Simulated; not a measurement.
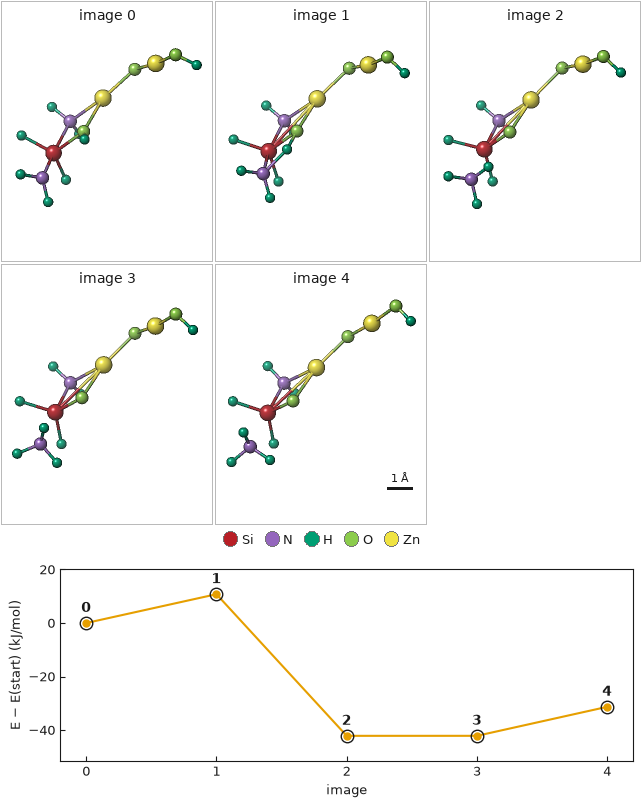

A nudged-elastic-band calculation for Zn₂SiN₂H₈O₃. Images are numbered from 0 (start) to 4 (end). A ball-and-stick model, seen from a free direction.

These are results of RKS PBE-D4/def2-SVP, not measurements. Settings: 3 movable images; climbing image.

Q: Describe the mechanism and the energy profile.

A: A hydrogen atom shifts from one atom to another. Breaking: H–O (0.96 → 2.66 Å). Forming: H–N (2.35 → 1.01 Å). Forward barrier 10.8 kJ/mol, backward barrier 42.1 kJ/mol, with image 1 at the top; the reaction energy is −31.3 kJ/mol. Image 2 lies below both ends, at −42.2 kJ/mol, so an end isn't at the bottom of its valley. The band converged in 21 iterations. The largest component of the band force went from 4.4 to 0.025 eV/Å. The climbing image converged on the top of the path. The largest force component is 0.89 eV/Å at the start and 1.16 eV/Å at the end; unless such forces sit on atoms held in place, that end is no minimum, and the barrier measured from it can be far off.

The run behind this (16 atoms in its input) needed 5.3 min (wall time) on one NVIDIA H100 GPU, with 5 threads of AMD EPYC 7R13. The host and GPU were shared with other jobs. The program was a development build.
